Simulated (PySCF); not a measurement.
# TcO4−: NMR shieldings

What do calculations give for the NMR shieldings of TcO4− (`[O]=[Tc-](=[O])(=[O])=[O]`)?

Programs: PySCF 2.14.0, with routines of our own; each step states its level. All values are computed. Atoms count from 0.

## Step 1: The system as given

5 atoms, charge -1, multiplicity 1; geometry from: GFN2-xTB.

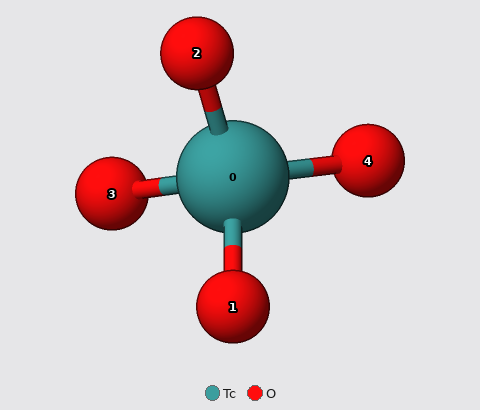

The starting geometry (technetium teal, oxygen red); sticks join atoms by distance alone.

## Step 2: Geometry optimisation at PBE0-D3(BJ)/def2-SVP

Job settings and geometry (Å):

```
{"job": {"xc": "PBE0", "basis": "def2-SVP", "d3": "d3bj", "grid": 1, "maxiter": 30, "shake": 0.03, "kind": "geom"}, "charge": -1, "multiplicity": 1}
Tc     0.061060    -0.076710     0.012350
O     -0.006610    -0.031190     1.660110
O      1.507360     0.003350    -0.591070
O     -0.693070     1.371650    -0.546900
O     -0.793890    -1.377580    -0.596600
```

Launch:

```sh
OMP_NUM_THREADS=1 python heavy_run.py task.json out
```

This one command runs all jobs of the session in turn.

The log of the run:

```text
step   0  E = -381.27111196  max force = 0.172057
step   1  E = -381.29532608  max force = 0.034126
step   2  E = -381.29922583  max force = 0.016136
step   3  E = -381.29944256  max force = 0.004173
step   4  E = -381.29946170  max force = 0.000452
step   5  E = -381.29946420  max force = 0.000160
optimisation converged
```

Run time: 18 s. Hardware: 1 thread of Arm Neoverse V2, shared host; peak memory 0.34 GiB.

Step by step:

```csv
step,energy from step 0 (eV),largest force component (eV/Å)
0,0.0000,8.8475
1,-0.6589,1.7548
2,-0.7650,0.8297
3,-0.7709,0.2146
4,-0.7714,0.0232
5,-0.7715,0.0082
```

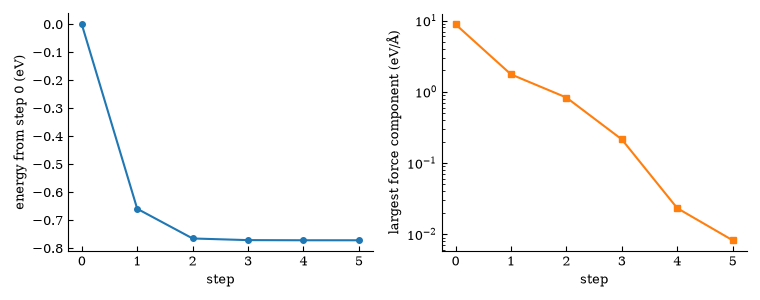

Energy and force, step by step.

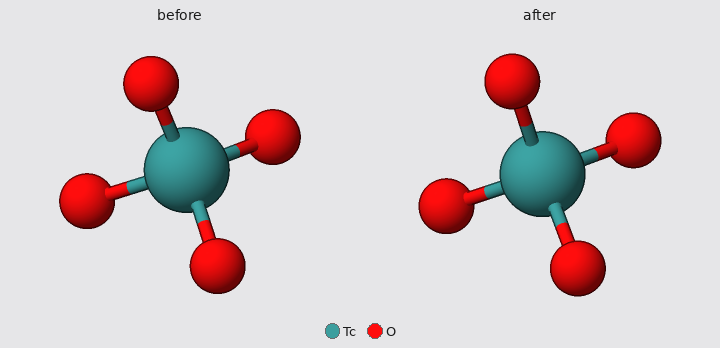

The geometry before (left) and after (right).

Close pairs (by a distance rule), those that changed most:

```csv
bond,before (Å),after (Å),change (Å)
Tc0–O2,1.569,1.698,+0.129
Tc0–O1,1.650,1.699,+0.049
Tc0–O4,1.672,1.699,+0.027
Tc0–O3,1.726,1.699,-0.027
```

The next job starts from the end point, and lists it.

```csv
at the end point,value
point group (found at 0.08 Å tolerance),Td
"rotational constants (GHz, main isotopes)","4.108, 4.107, 4.103"
```

## Step 3: NMR shieldings: PBE/x2c-SVPall-2c Tc:us-x2c-SVPall-2c, spin–orbit

Job settings and geometry (Å):

```
{"job": {"xc": "PBE", "basis": {"default": "x2c-SVPall-2c", "Tc": "us-x2c-SVPall-2c"}, "rel": "so", "kind": "hnmr"}, "charge": -1, "multiplicity": 1}
Tc     0.014413    -0.021954    -0.012448
O      0.028529    -0.041634     1.686231
O      1.611191    -0.040758    -0.590199
O     -0.768105     1.384177    -0.556964
O     -0.811178    -1.390310    -0.588730
```

Level: PBE/x2c-SVPall-2c Tc:us-x2c-SVPall-2c GIAO NMR shielding, X2C with spin-orbit coupling, screened-nuclear two-electron part, Gaussian nuclei, gas phase.

The log of the run:

```text
spin-free SCF
coarse grid: 28896 points
cycle   1  E = -4582.1086335229  dE =  3.045e+00  |g| = 4.092e+00  |ddm| = 4.246e+00
cycle   2  E = -4557.1962209519  dE =  2.491e+01  |g| = 1.322e+01  |ddm| = 2.146e+01
cycle   3  E = -4579.8851078298  dE = -2.269e+01  |g| = 5.985e+00  |ddm| = 1.682e+01
cycle   4  E = -4584.7681160216  dE = -4.883e+00  |g| = 2.326e+00  |ddm| = 2.782e+00
cycle   5  E = -4585.4843049169  dE = -7.162e-01  |g| = 8.687e-01  |ddm| = 1.047e+00
cycle   6  E = -4585.4628179993  dE =  2.149e-02  |g| = 8.580e-01  |ddm| = 7.497e-01
cycle   7  E = -4585.5822370813  dE = -1.194e-01  |g| = 2.984e-01  |ddm| = 5.780e-01
cycle   8  E = -4585.5857062957  dE = -3.469e-03  |g| = 2.449e-01  |ddm| = 2.596e-01
cycle   9  E = -4585.5976322395  dE = -1.193e-02  |g| = 5.272e-02  |ddm| = 1.690e-01
cycle  10  E = -4585.5980632017  dE = -4.310e-04  |g| = 8.405e-03  |ddm| = 2.943e-02
cycle  11  E = -4585.5980597179  dE =  3.484e-06  |g| = 9.356e-03  |ddm| = 1.060e-02
cycle  12  E = -4585.5980773046  dE = -1.759e-05  |g| = 1.249e-03  |ddm| = 6.317e-03
cycle  13  E = -4585.5980775839  dE = -2.792e-07  |g| = 8.371e-05  |ddm| = 9.078e-04
final grid: 59056 points
cycle  14  E = -4585.5973202509  dE = -7.668e-08  |g| = 8.206e-04  |ddm| = 1.126e-03
cycle  15  E = -4585.5973167360  dE =  3.515e-06  |g| = 4.258e-03  |ddm| = 3.185e-03
cycle  16  E = -4585.5973203782  dE = -3.642e-06  |g| = 1.452e-04  |ddm| = 2.710e-03
cycle  17  E = -4585.5973203718  dE =  6.377e-09  |g| = 2.499e-04  |ddm| = 2.112e-04
cycle  18  E = -4585.5973203817  dE = -9.908e-09  |g| = 1.611e-05  |ddm| = 1.355e-04
converged SCF energy = -4585.5973203817
two-component SCF
cycle   1  E = -4585.3444784960  dE = -4.585e+03  |FDS-SDF| = 2.511e+01
cycle   2  E = -4585.8800569638  dE = -5.356e-01  |FDS-SDF| = 2.436e-02
cycle   3  E = -4585.8800523214  dE =  4.642e-06  |FDS-SDF| = 7.652e-03
cycle   4  E = -4585.8799780741  dE =  7.425e-05  |FDS-SDF| = 2.313e-02
cycle   5  E = -4585.8800571151  dE = -7.904e-05  |FDS-SDF| = 2.462e-03
cycle   6  E = -4585.8800581407  dE = -1.026e-06  |FDS-SDF| = 1.371e-04
cycle   7  E = -4585.8800581372  dE =  3.514e-09  |FDS-SDF| = 1.842e-04
cycle   8  E = -4585.8800581439  dE = -6.722e-09  |FDS-SDF| = 3.505e-05
converged, E = -4585.8800581439

Field gradients (au) and densities at the nuclei (bohr^-3)
atom        Vxx        Vyy        Vzz        centre      nuclear mean
  0 Tc    -0.0027    -0.0066     0.0092      81836.208      81770.635
  1 O     -0.1215    -0.1223     0.2438        287.217        287.217
  2 O     -0.1216    -0.1219     0.2435        287.217        287.217
  3 O     -0.1209    -0.1224     0.2433        287.217        287.216
  4 O     -0.1210    -0.1225     0.2435        287.217        287.217
without picture change
  0 Tc                           0.0096                    131508.224

Core orbital energies (eV)
atom   shell        mean    spread
  0 Tc 1s       -20827.609   0.000
  0 Tc 2s        -2967.757   0.000
  0 Tc 3s         -513.050   0.000
  0 Tc 4s          -68.801   0.000
  0 Tc 2p1/2     -2735.984   0.000
  0 Tc 2p3/2     -2618.205   0.000
  0 Tc 3p1/2      -423.952   0.000
  0 Tc 3p3/2      -404.227   0.000
  0 Tc 4p1/2       -42.995   0.000
  0 Tc 4p3/2       -40.105   0.001
  0 Tc 3d3/2      -247.014   0.000
  0 Tc 3d5/2      -243.320   0.004

vertical triplet (scalar unrestricted SCF): 3.911 eV

Shielding tensors (ppm)
atom      isotropic    diamagn.    paramagn.     s11        s22        s33       span
  0 Tc     -972.68     3899.63    -4872.30    -976.17    -971.29    -970.57       5.59
  1 O      -352.13      399.70     -751.82    -359.95    -359.06    -337.36      22.59
  2 O      -351.78      399.67     -751.45    -359.23    -358.91    -337.20      22.03
  3 O      -352.20      399.71     -751.91    -360.10    -359.21    -337.30      22.80
  4 O      -352.17      399.68     -751.85    -360.08    -359.08    -337.36      22.73
```

Run time: 31 s. Hardware: 1 thread of Arm Neoverse V2, shared host; peak memory 0.71 GiB.

Key values:

```csv
quantity,value
energy from spin-orbit coupling,-0.2827 Eh
```

## Step 4: NMR shieldings: PBE/x2c-SVPall-2c Tc:us-x2c-SVPall-2c, spin-free

Job settings and geometry (Å):

```
{"job": {"xc": "PBE", "basis": {"default": "x2c-SVPall-2c", "Tc": "us-x2c-SVPall-2c"}, "rel": "sf", "kind": "hnmr"}, "charge": -1, "multiplicity": 1}
Tc     0.014413    -0.021954    -0.012448
O      0.028529    -0.041634     1.686231
O      1.611191    -0.040758    -0.590199
O     -0.768105     1.384177    -0.556964
O     -0.811178    -1.390310    -0.588730
```

With the program's defaults for keys left out, this is: PBE/x2c-SVPall-2c Tc:us-x2c-SVPall-2c GIAO NMR shielding, spin-free X2C, Gaussian nuclei, gas phase.

The log of the run:

```text
spin-free SCF
coarse grid: 28896 points
cycle   1  E = -4582.1086335229  dE =  3.045e+00  |g| = 4.092e+00  |ddm| = 4.246e+00
cycle   2  E = -4557.1962209519  dE =  2.491e+01  |g| = 1.322e+01  |ddm| = 2.146e+01
cycle   3  E = -4579.8851078298  dE = -2.269e+01  |g| = 5.985e+00  |ddm| = 1.682e+01
cycle   4  E = -4584.7681160216  dE = -4.883e+00  |g| = 2.326e+00  |ddm| = 2.782e+00
cycle   5  E = -4585.4843049169  dE = -7.162e-01  |g| = 8.687e-01  |ddm| = 1.047e+00
cycle   6  E = -4585.4628179993  dE =  2.149e-02  |g| = 8.580e-01  |ddm| = 7.497e-01
cycle   7  E = -4585.5822370813  dE = -1.194e-01  |g| = 2.984e-01  |ddm| = 5.780e-01
cycle   8  E = -4585.5857062957  dE = -3.469e-03  |g| = 2.449e-01  |ddm| = 2.596e-01
cycle   9  E = -4585.5976322395  dE = -1.193e-02  |g| = 5.272e-02  |ddm| = 1.690e-01
cycle  10  E = -4585.5980632017  dE = -4.310e-04  |g| = 8.405e-03  |ddm| = 2.943e-02
cycle  11  E = -4585.5980597179  dE =  3.484e-06  |g| = 9.356e-03  |ddm| = 1.060e-02
cycle  12  E = -4585.5980773046  dE = -1.759e-05  |g| = 1.249e-03  |ddm| = 6.317e-03
cycle  13  E = -4585.5980775839  dE = -2.792e-07  |g| = 8.371e-05  |ddm| = 9.078e-04
final grid: 59056 points
cycle  14  E = -4585.5973202509  dE = -7.668e-08  |g| = 8.206e-04  |ddm| = 1.126e-03
cycle  15  E = -4585.5973167360  dE =  3.515e-06  |g| = 4.258e-03  |ddm| = 3.185e-03
cycle  16  E = -4585.5973203782  dE = -3.642e-06  |g| = 1.452e-04  |ddm| = 2.710e-03
cycle  17  E = -4585.5973203718  dE =  6.377e-09  |g| = 2.499e-04  |ddm| = 2.112e-04
cycle  18  E = -4585.5973203817  dE = -9.908e-09  |g| = 1.611e-05  |ddm| = 1.355e-04
converged SCF energy = -4585.5973203817
check of the scalar solution
cycle   1  E = -4585.5973203816  dE = -4.586e+03  |FDS-SDF| = 1.611e-05
cycle   2  E = -4585.5973203817  dE = -5.821e-11  |FDS-SDF| = 1.917e-05
converged, E = -4585.5973203817

Field gradients (au) and densities at the nuclei (bohr^-3)
atom        Vxx        Vyy        Vzz        centre      nuclear mean
  0 Tc    -0.0026    -0.0065     0.0092      81792.904      81727.348
  1 O     -0.1209    -0.1217     0.2427        287.217        287.216
  2 O     -0.1210    -0.1213     0.2423        287.217        287.217
  3 O     -0.1203    -0.1218     0.2421        287.217        287.216
  4 O     -0.1204    -0.1219     0.2423        287.217        287.216
without picture change
  0 Tc                           0.0096                    131510.487

Core orbital energies (eV)
atom   shell        mean    spread
  0 Tc 1s       -20828.172   0.000
  0 Tc 2s        -2967.847   0.000
  0 Tc 3s         -513.071   0.000
  0 Tc 4s          -68.806   0.000
  0 Tc 2p        -2656.508   0.000
  0 Tc 3p         -410.650   0.000
  0 Tc 4p          -41.043   0.002
  0 Tc 3d         -244.803   0.006

Shielding tensors (ppm)
atom      isotropic    diamagn.    paramagn.     s11        s22        s33       span
  0 Tc    -1420.32     4160.39    -5580.71   -1423.70   -1418.96   -1418.31       5.39
  1 O      -355.51      400.85     -756.36    -358.24    -357.35    -350.95       7.29
  2 O      -355.17      400.82     -755.99    -357.53    -357.20    -350.78       6.75
  3 O      -355.58      400.86     -756.44    -358.38    -357.49    -350.87       7.50
  4 O      -355.55      400.83     -756.38    -358.36    -357.36    -350.93       7.43
```

Wall time 7.8 s (1 thread of Arm Neoverse V2, shared host); peak memory 0.63 GiB.

## Step 5: Shieldings side by side

```csv
run,Tc0,O2,O1,O4,O3,time
"step 3, PBE/x2c-SVPall-2c Tc:us-x2c-SVPall-2c, spin–orbit",-972.7,-351.8,-352.1,-352.2,-352.2,31 s
"step 4, PBE/x2c-SVPall-2c Tc:us-x2c-SVPall-2c, spin-free",-1420.3,-355.2,-355.5,-355.6,-355.6,7.8 s
```

## Step 6: Results

| quantity | value |
| --- | --- |
| point group | Td |
| rotational constants (main isotopes) | 4.11, 4.11, 4.10 GHz |
| energy from spin-orbit coupling (step 3, PBE/x2c-SVPall-2c Tc:us-x2c-SVPall-2c, spin–orbit) | -0.2827 Eh |
| shieldings (step 3, PBE/x2c-SVPall-2c Tc:us-x2c-SVPall-2c, spin–orbit) | Tc0 -972.7, O1 -352.1, O2 -351.8, O3 -352.2, O4 -352.2 ppm |
| shieldings (step 4, PBE/x2c-SVPall-2c Tc:us-x2c-SVPall-2c, spin-free) | Tc0 -1420.3, O1 -355.5, O2 -355.2, O3 -355.6, O4 -355.6 ppm |

What this shows: The start was shaken at random, so part of the energy gained undoes that. Over 5 steps the energy fell by 0.772 eV; of the bonded pairs, Tc0–O2 changed most, 1.569 to 1.698 Å. No frequency check was run at this level, so the end point may be a saddle. Tc0 moves most between the runs, by 448 ppm; the labels say what changes from run to run.
